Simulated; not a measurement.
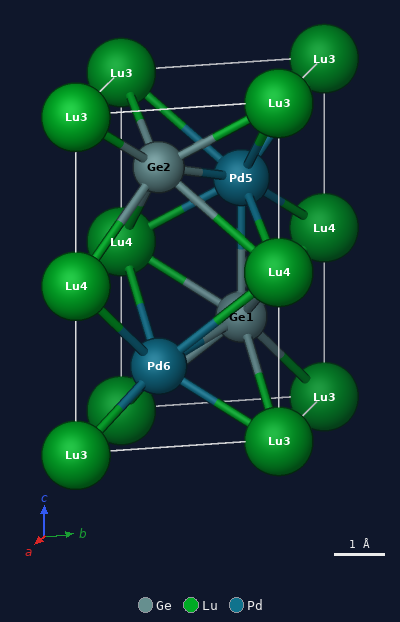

**Figure 1.** The starting structure (ball-and-stick view of the cell of the calculation, seen slightly off an axis; atoms are numbered from 1 in the order of the input).

# Geometry relaxation, with input and output: LuGePd (part 1 of 2)

- system: LuGePd (P6₃mc, 6 atoms in the cell)
- method: DFT, r2SCAN, plane waves, PAW, no spin polarisation

The structure is a generated one, with these elements put on the sites of a known structure type; it need not be a known phase. Figures and captions count atoms from 1; the log counts them from 0 in places.

Log
```
Warning: the atoms were moved onto the symmetric positions of the space group found under crystal.symmetry.tolerance 3.0e-4 (fractional; no operation is sought that the atoms, as they stand in a round, miss by more than twice it, and no atom is moved by as much as it), and the run uses the moved positions. Before a round's move an operation carried an atom to 2.87e-4 Å from where it should land, the largest such distance. Atom 0 (counting from 0) moved farthest, by 2.48e-4 Å; the longest move in fractions of the cell, of whichever atom, is 0.24 of the tolerance, in 1 round. To run the atoms as typed, lower crystal.symmetry.tolerance until the operations that they miss are no longer found, or set crystal.symmetry.detect: false (a key that needs symmetry detection or time reversal refuses this as the deck is read). The positions used, in the order of the run's atom list: position: [0.3333333333333333, 0.6666666666666666, 0.2886]; position: [0.6666666666666666, 0.3333333333333333, 0.7886]; position: [-1.849919956803392e-17, 0.0, 0.9941]; position: [-1.849919956803392e-17, 0.0, 0.4941]; position: [0.3333333333333333, 0.6666666666666666, 0.7]; position: [0.6666666666666666, 0.3333333333333333, 0.2]; The lattice was moved too: crystal.lattice misses the space group found at crystal.symmetry.tolerance 3.0e-4 in a digit that the deck types, which is why this is a warning: making the lattice exact moves one of its numbers by a whole unit of that number's last typed decimal, or more. The operation that it misses by the most changes a squared length by the fraction 1.64e-6. The run uses the lattice that is a stretch of the typed one, with no rotation, onto the one that keeps every operation to a double's rounding (on a very oblique basis the stretch itself rounds by more); the deck's lattice vector that moved farthest moved by 2.04e-6 Å. To run the lattice as typed, set crystal.symmetry.tolerance under 1.64e-6, the least fraction by which an operation that the lattice misses changes a squared length (the same key also sets how far an atom may lie from its image, so lowering it can lose operations that the atoms keep only within it), or set crystal.symmetry.detect: false, as for the atoms. crystal.lattice made exact, in Å and degrees: [[4.302038041513812, 0.0, 0.0], [-2.151019020756906, 3.725674231998015, 0.0], [0.0, 0.0, 6.991165]]. Pasted over the deck's crystal.lattice, beside positions in fractional coordinates, it runs the same cell (given as lengths and angles, that cell in the form's own orientation, a rigid turn of the misfit's size from the one run here, for which a checkpoint.post_process_only pass over this run's state can be refused: where this run relaxes nothing, give such a pass this deck's own crystal.lattice, as typed; behind a relaxation, as crystal.lattice, the state's own cell, identity.cell in its checkpoint.json), and a matrix so pasted ends this notice, except on a very skew basis of the lattice, where the rounding of the pasted numbers themselves can read as a misfit: the cell is then moved again, and that move is told again. The lattice as run is in this notice's lattice.as_run_ang field (Run.prep()["deck_notices"] in Python, the deck_notice line of an events file, deck_notices of dft run --dry-run=json, or deck_notices in record.json in the deck's checkpoint.write directory).
The last accepted step is kept in [file] (removed where the run ends without a failure and the disk answers)
Engine: dft, x86_64-unknown-linux-gnu
Pseudopotentials: kind: paw
Pseudopotential: Ge, paw, valence charge 14, recommended cutoff 500 eV (meta_gga), Ge.paw
Pseudopotential: Lu, paw, valence charge 25, recommended cutoff 500 eV (meta_gga), Lu.paw
Pseudopotential: Pd, paw, valence charge 18, recommended cutoff 500 eV (meta_gga), Pd.paw
Functional definition: r2SCAN
  parameter k0 = 0.174
  parameter k1 = 0.065
  parameter a1 = 4.9479
  exchange = r2scan_x(k0 = k0, k1 = k1, a1 = a1)
  correlation = r2scan_c
Crystal: 6 atoms, lattice volume = 112.054 Å³
Basis set: ecut = 500 eV, 2827 PW (Γ), exchange–correlation on 128×128×216 points (64 copies of the dense FFT grid, shifted against one another)
Bands: 69, of which v1, the nominal top of the filled ones, is band 57 counted from 1 (56 counted from 0)
Symmetry: 12 space group operations
Space group: P63mc (ITA 186), of the structure as read, at distance tolerance 1.4e-3 Å
k-points: 10 of 75 (time reversal used)
Non-local potential: Ge, projectors of the file, l = 0: 2, l = 1: 2, l = 2: 3, l = 3: 1
Non-local potential: Lu, projectors of the file, l = 0: 3, l = 1: 2, l = 2: 2, l = 3: 3
Non-local potential: Pd, projectors of the file, l = 0: 2, l = 1: 2, l = 2: 2, l = 3: 1
PAW form: soft (Blöchl's): semilocal exchange-correlation on the pseudo side does not see the compensation charge
PAW frozen core: Ge, regenerated for the run's functional (the file was generated under x = pbe(κ = 0.804, μ = 0.2195149727645171), c = pbe(β = 0.06672455060314922))
PAW frozen core: Lu, regenerated for the run's functional (the file was generated under x = pbe(κ = 0.804, μ = 0.2195149727645171), c = pbe(β = 0.06672455060314922))
PAW frozen core: Pd, regenerated for the run's functional (the file was generated under x = pbe(κ = 0.804, μ = 0.2195149727645171), c = pbe(β = 0.06672455060314922))
PAW one-centre angular grid: Ge, 590 points (default); XC on 160 Gauss nodes
PAW one-centre angular grid: Lu, 974 points (default); XC on 160 Gauss nodes
PAW one-centre angular grid: Pd, 590 points (default); XC on 160 Gauss nodes
Initial density: superposition of atomic densities (neutral atoms: chi_scale 0, normalization atom), corrected by the library's trained network
Initial wavefunctions: pseudopotential atomic-orbital guess
Functional: x = r2scan, c = r2scan; τ floored in thin density (d = 2e-4 eV/Å³)
SCF iter   1: F=—  HF=-52070.375897 eV  |F-HF|=—  |Δ(HF+E_count)|=         —  Δρ=1.17e-2  dr2=1.37e-1  dr2_τ=5.99e-2  ethr=1.77e-3  ⟨swp⟩=5.9  Hψ=2754  notcnv=0
preconditioner: auto → Kerker (q_TF=auto, 2.736 Å⁻¹)  [metal: Δε(μ)=0.143 eV  Ē_g=15.878 eV  σ=0.100 eV  W_gap=0.34  n_scr=36 (ndim 8)  ℏωp=34.0 eV  f_vac=0.000  D(μ)=2.84/eV (n_scr^D=22)]
SCF iter   2: F=—  HF=-52070.428436 eV  |F-HF|=—  |Δ(HF+E_count)|=   5.25e-2  Δρ=7.22e-3  dr2=5.24e-2  dr2_τ=7.89e-3  ethr=1.20e-4  ⟨swp⟩=3.0  Hψ=2106  notcnv=0  defer=27
SCF iter   3: F=—  HF=-52070.396587 eV  |F-HF|=—  |Δ(HF+E_count)|=   3.18e-2  Δρ=4.42e-3  dr2=2.18e-2  dr2_τ=8.00e-4  ethr=4.59e-5  ⟨swp⟩=3.0  Hψ=1513  notcnv=0  defer=27
SCF iter   4: F=—  HF=-52070.394433 eV  |F-HF|=—  |Δ(HF+E_count)|=   2.15e-3  Δρ=1.45e-3  dr2=4.65e-3  dr2_τ=1.62e-4  ethr=1.92e-5  ⟨swp⟩=1.4  Hψ=862  notcnv=0  defer=26
SCF iter   5: F=—  HF=-52070.394174 eV  |F-HF|=—  |Δ(HF+E_count)|=   2.59e-4  Δρ=5.58e-4  dr2=2.44e-4  dr2_τ=2.07e-5  ethr=4.08e-6  ⟨swp⟩=2.0  Hψ=1205  notcnv=0  defer=26
SCF iter   6: F=—  HF=-52070.394219 eV  |F-HF|=—  |Δ(HF+E_count)|=   4.55e-5  Δρ=2.16e-4  dr2=4.97e-5  dr2_τ=5.55e-6  ethr=2.14e-7  ⟨swp⟩=2.5  Hψ=1241  notcnv=0  defer=26
SCF iter   7: F=—  HF=-52070.394215 eV  |F-HF|=—  |Δ(HF+E_count)|=   4.59e-6  Δρ=8.04e-5  dr2=8.60e-6  dr2_τ=8.65e-7  ethr=4.36e-8  ⟨swp⟩=2.2  Hψ=1219  notcnv=0  defer=26
SCF iter   8: F=—  HF=-52070.394214 eV  |F-HF|=—  |Δ(HF+E_count)|=   7.77e-7  Δρ=4.12e-5  dr2=1.44e-6  dr2_τ=1.02e-7  ethr=7.55e-9  ⟨swp⟩=3.0  Hψ=1367  notcnv=0  defer=26
SCF iter   9: F=—  HF=-52070.394215 eV  |F-HF|=—  |Δ(HF+E_count)|=   3.95e-7  Δρ=1.42e-5  dr2=2.45e-7  dr2_τ=9.27e-9  ethr=1.26e-9  ⟨swp⟩=2.3  Hψ=1273  notcnv=0  defer=26
SCF iter  10: F=-52070.394215 eV  HF=-52070.394215 eV  |F-HF|=3.40e-8  |Δ(HF+E_count)|=   1.70e-7  Δρ=8.94e-6  dr2=8.26e-8  dr2_τ=9.28e-9  ethr=8.77e-11  ⟨swp⟩=17.4  Hψ=7248  notcnv=0
SCF 1 converged in 10 iterations: F = -52070.394215 eV  dr2 = 8.26e-8
  Residual-converged pass: ⟨swp⟩=1.1  Hψ=731  notcnv=0  max |occ|·‖R‖ = 7.0e-9 eV (tolerance 1.0e-8 eV)  dr2=8.26e-8  dr2_τ=9.28e-9  dr2_onsite=3.63e-8  max |Δocc| = 1.6e-11
  greatest PAW one-centre occupation: 1.003 electrons in one spin orbital (limit 2), on the Pd atom at site 4 (counted from 0), in its partial waves of l = 0
relax step   1: F+E_penalty+E_count = -52070.39421465 eV  Δ(F+E_penalty+E_count) = +0.000e0 eV  max|allowed force component| = 3.207e-1 eV/Å  Δτ_max = 0.0000 Å  P = +1.541 GPa  Ω = 112.054 Å³  (10 SCF iters, dr2 threshold 1.00e-7 eV, accepted)
Crystal: 6 atoms, lattice volume = 114.081 Å³
Basis set: ecut = 500 eV, 2863 PW (Γ), exchange–correlation on 128×128×216 points (64 copies of the dense FFT grid, shifted against one another)
Initial density: handed on by an earlier stage of this run
Initial wavefunctions: those handed on with the density
iter 1 solved again at ethr=1.46e-4 eV; its pass at ethr=3.10e-3 eV (dr2=1.66e-1 eV) is discarded
SCF iter   1: F=—  HF=-52070.047736 eV  |F-HF|=—  |Δ(HF+E_count)|=         —  Δρ=1.01e-2  dr2=1.69e-1  dr2_τ=7.09e-1  ethr=1.46e-4  ⟨swp⟩=2.0  Hψ=3863  notcnv=0
preconditioner: auto → Kerker (q_TF=auto, 2.728 Å⁻¹)  [metal: Δε(μ)=0.211 eV  Ē_g=15.604 eV  σ=0.100 eV  W_gap=0.48  n_scr=34 (ndim 8)  ℏωp=33.7 eV  f_vac=0.000  D(μ)=2.84/eV (n_scr^D=22)]
SCF iter   2: F=—  HF=-52070.420133 eV  |F-HF|=—  |Δ(HF+E_count)|=   3.72e-1  Δρ=5.11e-3  dr2=3.06e-2  dr2_τ=2.77e-3  ethr=1.46e-4  ⟨swp⟩=3.3  Hψ=1474  notcnv=0
SCF iter   3: F=—  HF=-52070.415615 eV  |F-HF|=—  |Δ(HF+E_count)|=   4.52e-3  Δρ=2.35e-3  dr2=8.64e-3  dr2_τ=5.93e-4  ethr=2.68e-5  ⟨swp⟩=2.9  Hψ=1427  notcnv=0  defer=2
SCF iter   4: F=—  HF=-52070.415405 eV  |F-HF|=—  |Δ(HF+E_count)|=   2.09e-4  Δρ=1.34e-3  dr2=1.40e-3  dr2_τ=7.44e-5  ethr=7.58e-6  ⟨swp⟩=2.4  Hψ=1294  notcnv=0  defer=2
SCF iter   5: F=—  HF=-52070.415484 eV  |F-HF|=—  |Δ(HF+E_count)|=   7.88e-5  Δρ=3.99e-4  dr2=1.49e-4  dr2_τ=1.50e-5  ethr=1.23e-6  ⟨swp⟩=2.0  Hψ=1207  notcnv=0  defer=2
SCF iter   6: F=—  HF=-52070.415474 eV  |F-HF|=—  |Δ(HF+E_count)|=   1.03e-5  Δρ=2.86e-4  dr2=6.69e-5  dr2_τ=5.03e-6  ethr=1.31e-7  ⟨swp⟩=3.0  Hψ=1567  notcnv=0  defer=2
SCF iter   7: F=—  HF=-52070.415456 eV  |F-HF|=—  |Δ(HF+E_count)|=   1.78e-5  Δρ=1.42e-4  dr2=1.84e-5  dr2_τ=1.08e-6  ethr=5.87e-8  ⟨swp⟩=3.0  Hψ=1293  notcnv=0  defer=2
SCF iter   8: F=—  HF=-52070.415464 eV  |F-HF|=—  |Δ(HF+E_count)|=   7.88e-6  Δρ=5.66e-5  dr2=3.25e-6  dr2_τ=1.94e-7  ethr=1.61e-8  ⟨swp⟩=2.1  Hψ=1222  notcnv=0  defer=2
SCF iter   9: F=—  HF=-52070.415465 eV  |F-HF|=—  |Δ(HF+E_count)|=   8.12e-7  Δρ=2.77e-5  dr2=7.01e-7  dr2_τ=4.14e-8  ethr=2.85e-9  ⟨swp⟩=2.0  Hψ=1227  notcnv=0  defer=2
SCF iter  10: F=-52070.415465 eV  HF=-52070.415465 eV  |F-HF|=1.83e-8  |Δ(HF+E_count)|=   5.84e-7  Δρ=7.30e-6  dr2=7.15e-8  dr2_τ=2.45e-9  ethr=5.26e-10  ⟨swp⟩=14.0  Hψ=7341  notcnv=0
SCF 2 converged in 10 iterations: F = -52070.415465 eV  dr2 = 7.15e-8
  greatest PAW one-centre occupation: 1.003 electrons in one spin orbital (limit 2), on the Pd atom at site 5 (counted from 0), in its partial waves of l = 0
relax step   2: F+E_penalty+E_count = -52070.41546513 eV  Δ(F+E_penalty+E_count) = -2.125e-2 eV  max|allowed force component| = 2.178e-1 eV/Å  Δτ_max = 0.0732 Å  P = -1.231 GPa  Ω = 114.081 Å³  energy of the carried Pulay correction = -1.417e-3 eV  (10 SCF iters, dr2 threshold 6.00e-7 eV, accepted)
Crystal: 6 atoms, lattice volume = 112.963 Å³
iter 1 solved again at ethr=3.25e-5 eV; its pass at ethr=3.10e-3 eV (dr2=3.70e-2 eV) is discarded
SCF iter   1: F=—  HF=-52070.336881 eV  |F-HF|=—  |Δ(HF+E_count)|=         —  Δρ=4.82e-3  dr2=3.67e-2  dr2_τ=1.87e-1  ethr=3.25e-5  ⟨swp⟩=2.5  Hψ=3748  notcnv=0
preconditioner: auto → Kerker (q_TF=auto, 2.732 Å⁻¹)  [metal: Δε(μ)=0.079 eV  Ē_g=15.630 eV  σ=0.100 eV  W_gap=0.19  n_scr=34 (ndim 8)  ℏωp=33.9 eV  f_vac=0.000  D(μ)=2.87/eV (n_scr^D=22)]
SCF iter   2: F=—  HF=-52070.433772 eV  |F-HF|=—  |Δ(HF+E_count)|=   9.69e-2  Δρ=2.21e-3  dr2=5.29e-3  dr2_τ=5.70e-4  ethr=3.22e-5  ⟨swp⟩=3.1  Hψ=1467  notcnv=0
SCF iter   3: F=—  HF=-52070.432793 eV  |F-HF|=—  |Δ(HF+E_count)|=   9.79e-4  Δρ=9.84e-4  dr2=1.37e-3  dr2_τ=1.07e-4  ethr=4.64e-6  ⟨swp⟩=2.0  Hψ=1347  notcnv=0
SCF iter   4: F=—  HF=-52070.432770 eV  |F-HF|=—  |Δ(HF+E_count)|=   2.26e-5  Δρ=6.30e-4  dr2=2.66e-4  dr2_τ=1.71e-5  ethr=1.21e-6  ⟨swp⟩=2.0  Hψ=1296  notcnv=0
SCF iter   5: F=—  HF=-52070.432808 eV  |F-HF|=—  |Δ(HF+E_count)|=   3.77e-5  Δρ=1.81e-4  dr2=3.22e-5  dr2_τ=4.62e-6  ethr=2.33e-7  ⟨swp⟩=2.3  Hψ=1224  notcnv=0
SCF iter   6: F=—  HF=-52070.432790 eV  |F-HF|=—  |Δ(HF+E_count)|=   1.78e-5  Δρ=1.23e-4  dr2=1.25e-5  dr2_τ=8.65e-7  ethr=2.83e-8  ⟨swp⟩=3.0  Hψ=1638  notcnv=0
SCF iter   7: F=—  HF=-52070.432789 eV  |F-HF|=—  |Δ(HF+E_count)|=   1.64e-6  Δρ=5.83e-5  dr2=3.80e-6  dr2_τ=1.99e-7  ethr=1.09e-8  ⟨swp⟩=2.1  Hψ=1245  notcnv=0
SCF iter   8: F=-52070.432790 eV  HF=-52070.432790 eV  |F-HF|=5.39e-8  |Δ(HF+E_count)|=   1.28e-6  Δρ=2.24e-5  dr2=4.99e-7  dr2_τ=3.32e-8  ethr=5.26e-10  ⟨swp⟩=12.0  Hψ=7305  notcnv=0
SCF 3 converged in 8 iterations: F = -52070.432790 eV  dr2 = 4.99e-7
relax step   3: F+E_penalty+E_count = -52070.43278979 eV  Δ(F+E_penalty+E_count) = -1.732e-2 eV  max|allowed force component| = 2.284e-2 eV/Å  Δτ_max = 0.0305 Å  P = -0.116 GPa  Ω = 112.963 Å³  energy of the carried Pulay correction = -6.383e-4 eV  (8 SCF iters, dr2 threshold 6.00e-7 eV, accepted)
Crystal: 6 atoms, lattice volume = 113.002 Å³
iter 1 solved again at ethr=2.72e-7 eV; its pass at ethr=3.10e-3 eV (dr2=3.10e-4 eV) is discarded
SCF iter   1: F=—  HF=-52070.431454 eV  |F-HF|=—  |Δ(HF+E_count)|=         —  Δρ=3.82e-4  dr2=1.53e-4  dr2_τ=1.77e-3  ethr=2.72e-7  ⟨swp⟩=3.0  Hψ=3543  notcnv=0
preconditioner: auto → Kerker (q_TF=auto, 2.732 Å⁻¹)  [metal: Δε(μ)=0.080 eV  Ē_g=15.632 eV  σ=0.100 eV  W_gap=0.20  n_scr=36 (ndim 8)  ℏωp=33.9 eV  f_vac=0.000  D(μ)=2.87/eV (n_scr^D=22)]
SCF iter   2: F=—  HF=-52070.433369 eV  |F-HF|=—  |Δ(HF+E_count)|=   1.92e-3  Δρ=2.39e-4  dr2=5.70e-5  dr2_τ=2.15e-6  ethr=1.34e-7  ⟨swp⟩=3.0  Hψ=1353  notcnv=0
SCF iter   3: F=—  HF=-52070.433371 eV  |F-HF|=—  |Δ(HF+E_count)|=   1.75e-6  Δρ=1.05e-4  dr2=1.54e-5  dr2_τ=1.17e-6  ethr=5.00e-8  ⟨swp⟩=2.0  Hψ=1203  notcnv=0
SCF iter   4: F=—  HF=-52070.433372 eV  |F-HF|=—  |Δ(HF+E_count)|=   6.65e-7  Δρ=4.29e-5  dr2=1.45e-6  dr2_τ=2.24e-7  ethr=1.35e-8  ⟨swp⟩=2.0  Hψ=1250  notcnv=0
SCF iter   5: F=—  HF=-52070.433372 eV  |F-HF|=—  |Δ(HF+E_count)|=   1.32e-7  Δρ=1.53e-5  dr2=3.14e-7  dr2_τ=2.57e-8  ethr=1.28e-9  ⟨swp⟩=2.1  Hψ=1283  notcnv=0
SCF iter   6: F=—  HF=-52070.433372 eV  |F-HF|=—  |Δ(HF+E_count)|=  9.60e-10  Δρ=1.19e-5  dr2=1.45e-7  dr2_τ=1.37e-8  ethr=1.72e-10  ⟨swp⟩=14.0  Hψ=7573  notcnv=0
SCF iter   7: F=-52070.433372 eV  HF=-52070.433372 eV  |F-HF|=1.75e-8  |Δ(HF+E_count)|=   5.83e-8  Δρ=5.50e-6  dr2=3.68e-8  dr2_τ=1.11e-9  ethr=1.27e-10  ⟨swp⟩=10.8  Hψ=5578  notcnv=0
SCF 4 converged in 7 iterations: F = -52070.433372 eV  dr2 = 3.68e-8
relax step   4: F+E_penalty+E_count = -52070.43337177 eV  Δ(F+E_penalty+E_count) = -5.820e-4 eV  max|allowed force component| = 1.849e-2 eV/Å  Δτ_max = 0.0011 Å  P = -0.052 GPa  Ω = 113.002 Å³  energy of the carried Pulay correction = -6.657e-4 eV  (7 SCF iters, dr2 threshold 1.97e-7 eV, accepted)
Crystal: 6 atoms, lattice volume = 112.910 Å³
iter 1 solved again at ethr=1.86e-7 eV; its pass at ethr=3.10e-3 eV (dr2=2.12e-4 eV) is discarded
SCF iter   1: F=—  HF=-52070.432014 eV  |F-HF|=—  |Δ(HF+E_count)|=         —  Δρ=4.69e-4  dr2=2.16e-4  dr2_τ=2.03e-3  ethr=1.86e-7  ⟨swp⟩=2.2  Hψ=2750  notcnv=0
preconditioner: auto → Kerker (q_TF=auto, 2.733 Å⁻¹)  [metal: Δε(μ)=0.085 eV  Ē_g=15.634 eV  σ=0.100 eV  W_gap=0.21  n_scr=36 (ndim 8)  ℏωp=33.9 eV  f_vac=0.000  D(μ)=2.87/eV (n_scr^D=22)]
SCF iter   2: F=—  HF=-52070.433589 eV  |F-HF|=—  |Δ(HF+E_count)|=   1.57e-3  Δρ=2.67e-4  dr2=7.55e-5  dr2_τ=4.02e-6  ethr=1.86e-7  ⟨swp⟩=2.0  Hψ=1263  notcnv=0
SCF iter   3: F=—  HF=-52070.433578 eV  |F-HF|=—  |Δ(HF+E_count)|=   1.07e-5  Δρ=1.41e-4  dr2=1.97e-5  dr2_τ=1.62e-6  ethr=6.63e-8  ⟨swp⟩=2.0  Hψ=1095  notcnv=0
SCF iter   4: F=—  HF=-52070.433588 eV  |F-HF|=—  |Δ(HF+E_count)|=   9.84e-6  Δρ=4.37e-5  dr2=1.86e-6  dr2_τ=2.83e-7  ethr=1.73e-8  ⟨swp⟩=2.0  Hψ=1210  notcnv=0
SCF iter   5: F=—  HF=-52070.433588 eV  |F-HF|=—  |Δ(HF+E_count)|=   2.25e-8  Δρ=2.00e-5  dr2=3.18e-7  dr2_τ=3.13e-8  ethr=1.63e-9  ⟨swp⟩=3.3  Hψ=1719  notcnv=0
SCF iter   6: F=—  HF=-52070.433587 eV  |F-HF|=—  |Δ(HF+E_count)|=   2.72e-7  Δρ=1.05e-5  dr2=1.04e-7  dr2_τ=4.32e-9  ethr=2.79e-10  ⟨swp⟩=3.0  Hψ=1419  notcnv=0
SCF iter   7: F=-52070.433588 eV  HF=-52070.433588 eV  |F-HF|=6.19e-9  |Δ(HF+E_count)|=   7.37e-8  Δρ=3.91e-6  dr2=1.00e-8  dr2_τ=6.70e-10  ethr=1.87e-11  ⟨swp⟩=9.7  Hψ=6329  notcnv=0
SCF 5 converged in 7 iterations: F = -52070.433588 eV  dr2 = 1.00e-8
relax step   5: F+E_penalty+E_count = -52070.43358756 eV  Δ(F+E_penalty+E_count) = -2.158e-4 eV  max|allowed force component| = 7.219e-3 eV/Å  Δτ_max = 0.0030 Å  P = +0.031 GPa  Ω = 112.910 Å³  energy of the carried Pulay correction = -6.013e-4 eV  (7 SCF iters, dr2 threshold 2.14e-8 eV, accepted)
Initial wavefunctions: pseudopotential atomic-orbital guess (no wavefunctions were taken with the density)
iter 1 solved again at ethr=1.47e-7 eV; its pass at ethr=3.10e-3 eV (dr2=1.68e-4 eV) is discarded
SCF iter   1: F=—  HF=-52070.434314 eV  |F-HF|=—  |Δ(HF+E_count)|=         —  Δρ=8.17e-5  dr2=5.63e-7  dr2_τ=3.70e-6  ethr=1.47e-7  ⟨swp⟩=4.4  Hψ=5341  notcnv=0
preconditioner: auto → Kerker (q_TF=auto, 2.733 Å⁻¹)  [metal: Δε(μ)=0.088 eV  Ē_g=15.634 eV  σ=0.100 eV  W_gap=0.22  n_scr=36 (ndim 8)  ℏωp=33.9 eV  f_vac=0.000  D(μ)=2.87/eV (n_scr^D=22)]
SCF iter   2: F=—  HF=-52070.434346 eV  |F-HF|=—  |Δ(HF+E_count)|=   3.16e-5  Δρ=4.18e-5  dr2=1.58e-7  dr2_τ=4.42e-7  ethr=4.94e-10  ⟨swp⟩=3.0  Hψ=1746  notcnv=0
SCF iter   3: F=—  HF=-52070.434358 eV  |F-HF|=—  |Δ(HF+E_count)|=   1.20e-5  Δρ=9.05e-6  dr2=5.30e-8  dr2_τ=1.25e-8  ethr=1.38e-10  ⟨swp⟩=2.5  Hψ=1483  notcnv=0
SCF iter   4: F=—  HF=-52070.434358 eV  |F-HF|=—  |Δ(HF+E_count)|=   6.79e-8  Δρ=3.20e-6  dr2=5.86e-9  dr2_τ=1.04e-9  ethr=4.65e-11  ⟨swp⟩=2.5  Hψ=1478  notcnv=0
SCF iter   5: F=—  HF=-52070.434358 eV  |F-HF|=—  |Δ(HF+E_count)|=   2.92e-9  Δρ=1.90e-6  dr2=2.01e-9  dr2_τ=3.62e-10  ethr=5.14e-12  ⟨swp⟩=2.5  Hψ=1439  notcnv=0
SCF iter   6: F=—  HF=-52070.434358 eV  |F-HF|=—  |Δ(HF+E_count)|=   3.80e-9  Δρ=5.41e-7  dr2=3.53e-10  dr2_τ=3.22e-11  ethr=1.76e-12  ⟨swp⟩=2.0  Hψ=1243  notcnv=0
SCF iter   7: F=—  HF=-52070.434358 eV  |F-HF|=—  |Δ(HF+E_count)|=  1.53e-10  Δρ=2.27e-7  dr2=6.88e-11  dr2_τ=1.54e-12  ethr=1.00e-12  ⟨swp⟩=2.0  Hψ=1171  notcnv=0
SCF iter   8: F=-52070.434358 eV  HF=-52070.434358 eV  |F-HF|=2.91e-11  |Δ(HF+E_count)|=  5.82e-11  Δρ=1.70e-7  dr2=3.33e-11  dr2_τ=2.65e-12  ethr=1.00e-12  ⟨swp⟩=8.4  Hψ=4478  notcnv=0
SCF 6 converged in 8 iterations: F = -52070.434358 eV  dr2 = 3.33e-11
relax step   6: F+E_penalty+E_count = -52070.43435805 eV  Δ(F+E_penalty+E_count) = -7.705e-4 eV  max|allowed force component| = 7.295e-3 eV/Å  Δτ_max = 0.0000 Å  P = +0.034 GPa  Ω = 112.910 Å³  stress off target by 4.35e-2 GPa  SCF on the basis re-selected at this cell (its energy is not comparable with the rows above)  (8 SCF iters)
```

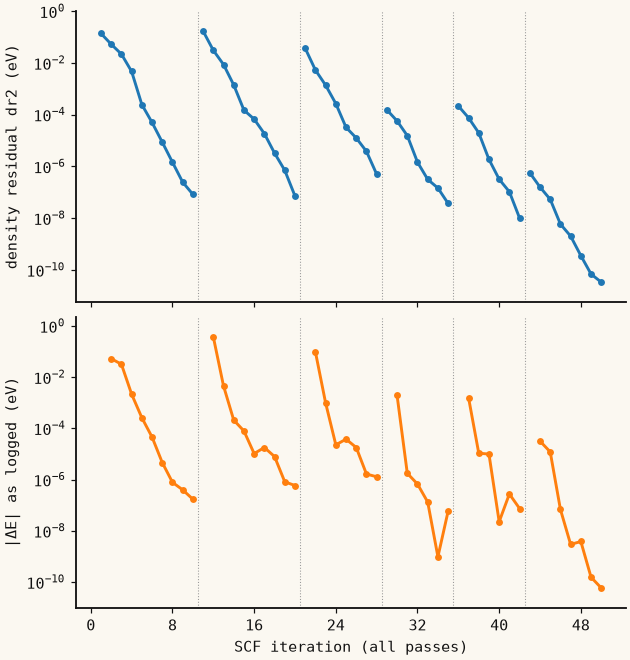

**Figure 2.** Convergence of the self-consistent field: density residual dr2 and size of the energy change against the SCF iteration. The dotted lines part the SCF passes of the relaxation: geometry steps, rejected trials and re-solves on a re-selected basis. The 6 passes take 7 to 10 iterations each, 50 in all.

The run behind this (6 atoms in its input) took 2.6 min of wall time on one thread of AMD EPYC 7R43 (Zen 3), with a peak memory of 0.69 GiB. The host was shared with other jobs. The program was a development build.
